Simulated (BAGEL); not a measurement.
# ROHF/6-31G(d) (density fitting with qzvpp-jkfit, spherical functions) run of CH4F2NSi (SMILES [CH2][Si](N)(F)F)

What is the vertical doublet–quartet gap of CH4F2NSi at ROHF/6-31G* (density fitting with qzvpp-jkfit, spherical functions)? 

The calculation is run with BAGEL 1.2.2.

### 1 The molecule

The species is CH4F2NSi (9 atoms), meant as a doublet with charge 0. SMILES: `[CH2][Si](N)(F)F`. The coordinates come from a PBE0-D4/def2-TZVP relaxation. This is one conformer, not always the lowest.

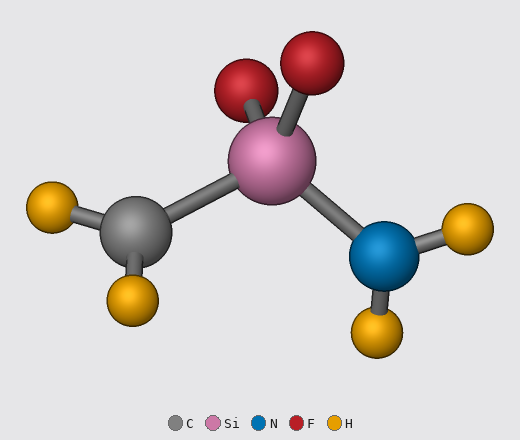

Viewed from a chosen angle; carbon grey, silicon pink, nitrogen blue, fluorine red, hydrogen amber.

### 2 A single-point energy at ROHF/6-31G(d) (density fitting with qzvpp-jkfit, spherical functions)

File job.json:

```json
{ "bagel" : [

{
  "title" : "molecule",
  "basis" : "6-31gs.json",
  "df_basis" : "qzvpp-jkfit",
  "angstrom" : true,
  "geometry" : [
    { "atom" : "C", "xyz" : [      -0.763100,       1.160900,      -0.667300 ] },
    { "atom" : "Si", "xyz" : [       0.513100,      -0.062600,      -0.222300 ] },
    { "atom" : "N", "xyz" : [       0.040900,      -1.027100,       1.079700 ] },
    { "atom" : "F", "xyz" : [       0.867500,      -0.865400,      -1.552600 ] },
    { "atom" : "F", "xyz" : [       1.891100,       0.605000,       0.209000 ] },
    { "atom" : "H", "xyz" : [      -1.341000,       1.694200,       0.079700 ] },
    { "atom" : "H", "xyz" : [      -0.975600,       1.430100,      -1.696400 ] },
    { "atom" : "H", "xyz" : [      -0.863600,      -1.465700,       1.112900 ] },
    { "atom" : "H", "xyz" : [       0.719500,      -1.515700,       1.640200 ] }
  ]
},

{ "title" : "rohf", "nopen" : 1 },

{ "title" : "print", "file" : "orbitals.molden", "orbitals" : true }

]}
```

The basis set 6-31G* is read from a file made from the Basis Set Exchange's data (not shown).

On the command line:

```console
$ BAGEL_NUM_THREADS=1 BAGEL job.json > job.out
```

Output:

```text
* using 1 threads per process

  ===============================================================
  ===============================================================

  *** Geometry ***

  { "atom" : "C", "xyz" : [     -1.442050,      2.193783,     -1.261014 ] },
  { "atom" : "Si", "xyz" : [      0.969618,     -0.118297,     -0.420086 ] },
  { "atom" : "N", "xyz" : [      0.077290,     -1.940938,      2.040337 ] },
  { "atom" : "F", "xyz" : [      1.639337,     -1.635369,     -2.933989 ] },
  { "atom" : "F", "xyz" : [      3.573661,      1.143284,      0.394953 ] },
  { "atom" : "H", "xyz" : [     -2.534123,      3.201574,      0.150611 ] },
  { "atom" : "H", "xyz" : [     -1.843617,      2.702497,     -3.205731 ] },
  { "atom" : "H", "xyz" : [     -1.631967,     -2.769772,      2.103076 ] },
  { "atom" : "H", "xyz" : [      1.359658,     -2.864258,      3.099529 ] },

  Number of auxiliary basis functions:      506

  Since a DF basis is specified, we compute 2- and 3-index integrals:
    o Being stored without compression. Storage requirement is 0.027 GB

  Number of basis functions:       82
  Number of electrons      :       49

    * METHOD: MOLECULE                             0.31

  *** Open-shell HF ***

  === Nuclear Repulsion ===
   250.6697114422

      * DIIS with orbital gradients will be used.

  === ROHF iteration (6-31gs.json) ===
      0       -582.28235997          0.04677517           0.14
      1       -582.48754335          0.02649199           0.14
      2       -582.54446202          0.01508328           0.14
      3       -582.57223857          0.00070443           0.14
      4       -582.57232995          0.00025217           0.14
      5       -582.57234102          0.00004230           0.15
      6       -582.57234194          0.00001863           0.14
      7       -582.57234213          0.00000848           0.13
      8       -582.57234218          0.00000343           0.14
      9       -582.57234219          0.00000151           0.14
     10       -582.57234219          0.00000065           0.13
     11       -582.57234219          0.00000025           0.13
     12       -582.57234219          0.00000009           0.13
     13       -582.57234219          0.00000004           0.14
     14       -582.57234219          0.00000002           0.14
     15       -582.57234219          0.00000001           0.14
    * SCF iteration converged.

    * S^2 (ROHF) is 0.7500

    * Permanent dipole moment:
           (    0.928538,     0.241312,    -0.474286) a.u.

    * METHOD: ROHF                                 2.40

    * METHOD: PRINT                                0.02

  ===============================================================
```

Wall time 2.9 s (1 thread of Arm Neoverse V1, shared host); peak memory 0.12 GiB.

### 3 The quartet, same level

File input.json:

```json
{ "bagel" : [

{
  "title" : "molecule",
  "basis" : "6-31gs.json",
  "df_basis" : "qzvpp-jkfit",
  "angstrom" : true,
  "geometry" : [
    { "atom" : "C", "xyz" : [      -0.763100,       1.160900,      -0.667300 ] },
    { "atom" : "Si", "xyz" : [       0.513100,      -0.062600,      -0.222300 ] },
    { "atom" : "N", "xyz" : [       0.040900,      -1.027100,       1.079700 ] },
    { "atom" : "F", "xyz" : [       0.867500,      -0.865400,      -1.552600 ] },
    { "atom" : "F", "xyz" : [       1.891100,       0.605000,       0.209000 ] },
    { "atom" : "H", "xyz" : [      -1.341000,       1.694200,       0.079700 ] },
    { "atom" : "H", "xyz" : [      -0.975600,       1.430100,      -1.696400 ] },
    { "atom" : "H", "xyz" : [      -0.863600,      -1.465700,       1.112900 ] },
    { "atom" : "H", "xyz" : [       0.719500,      -1.515700,       1.640200 ] }
  ]
},

{
  "title" : "rohf",
  "nopen" : 3
},

{
  "title" : "print",
  "file" : "orbitals.molden",
  "orbitals" : true
}

]}
```

The basis set 6-31G* is read from a file made from the Basis Set Exchange's data (not shown).

On the command line:

```console
$ BAGEL_NUM_THREADS=1 BAGEL input.json > input.out
```

Output:

```text
* using 1 threads per process

  ===============================================================
  ===============================================================

  *** Geometry ***

  { "atom" : "C", "xyz" : [     -1.442050,      2.193783,     -1.261014 ] },
  { "atom" : "Si", "xyz" : [      0.969618,     -0.118297,     -0.420086 ] },
  { "atom" : "N", "xyz" : [      0.077290,     -1.940938,      2.040337 ] },
  { "atom" : "F", "xyz" : [      1.639337,     -1.635369,     -2.933989 ] },
  { "atom" : "F", "xyz" : [      3.573661,      1.143284,      0.394953 ] },
  { "atom" : "H", "xyz" : [     -2.534123,      3.201574,      0.150611 ] },
  { "atom" : "H", "xyz" : [     -1.843617,      2.702497,     -3.205731 ] },
  { "atom" : "H", "xyz" : [     -1.631967,     -2.769772,      2.103076 ] },
  { "atom" : "H", "xyz" : [      1.359658,     -2.864258,      3.099529 ] },

  Number of auxiliary basis functions:      506

  Since a DF basis is specified, we compute 2- and 3-index integrals:
    o Being stored without compression. Storage requirement is 0.027 GB

  Number of basis functions:       82
  Number of electrons      :       49

    * METHOD: MOLECULE                             0.27

  *** Open-shell HF ***

  === Nuclear Repulsion ===
   250.6697114422

      * DIIS with orbital gradients will be used.

  === ROHF iteration (6-31gs.json) ===
      0       -581.86535886          0.04553421           0.15
      1       -582.06918818          0.03432270           0.14
      2       -582.19330627          0.02120533           0.15
      3       -582.27642906          0.00442730           0.15
      4       -582.29741298          0.00245371           0.15
      5       -582.30154058          0.00141124           0.14
      6       -582.30328238          0.00078297           0.15
      7       -582.30410983          0.00026999           0.14
      8       -582.30421062          0.00011479           0.14
      9       -582.30422260          0.00005823           0.14
     10       -582.30422701          0.00003060           0.14
     11       -582.30422860          0.00002076           0.14
     12       -582.30422997          0.00001331           0.15
     13       -582.30423015          0.00000957           0.15
     14       -582.30423033          0.00000608           0.14
     15       -582.30423032          0.00000367           0.15
     16       -582.30423035          0.00000197           0.15
     17       -582.30423040          0.00000088           0.15
     18       -582.30423045          0.00000058           0.15
     19       -582.30423046          0.00000039           0.15
     20       -582.30423046          0.00000024           0.14
     21       -582.30423046          0.00000017           0.15
     22       -582.30423046          0.00000013           0.15
     23       -582.30423045          0.00000010           0.15
     24       -582.30423045          0.00000006           0.15
     25       -582.30423045          0.00000003           0.15
     26       -582.30423045          0.00000002           0.14
     27       -582.30423045          0.00000001           0.14
     28       -582.30423045          0.00000001           0.14
    * SCF iteration converged.

    * S^2 (ROHF) is 3.7500

    * Permanent dipole moment:
           (    0.684583,    -0.430239,    -0.196015) a.u.

    * METHOD: ROHF                                 4.41

    * METHOD: PRINT                                0.02

  ===============================================================
```

Wall time 5.1 s (1 thread of Arm Neoverse V1, shared host); peak memory 0.12 GiB.

### 4 Results

Level: ROHF/6-31G* (density fitting with qzvpp-jkfit, spherical functions).

| quantity | value |
| --- | --- |
| doublet: total energy | -582.57234 Eh |
| doublet: dipole moment | 2.72 D |
| doublet: ⟨S²⟩ | 0.750 |
| quartet: total energy | -582.30423 Eh |
| quartet: dipole moment | 2.11 D |
| quartet: ⟨S²⟩ | 3.750 |
| vertical energy of the quartet above the doublet | 7.296 eV |

**Reading.** At this shape the quartet lies 7.30 eV (704 kJ/mol) above the doublet.
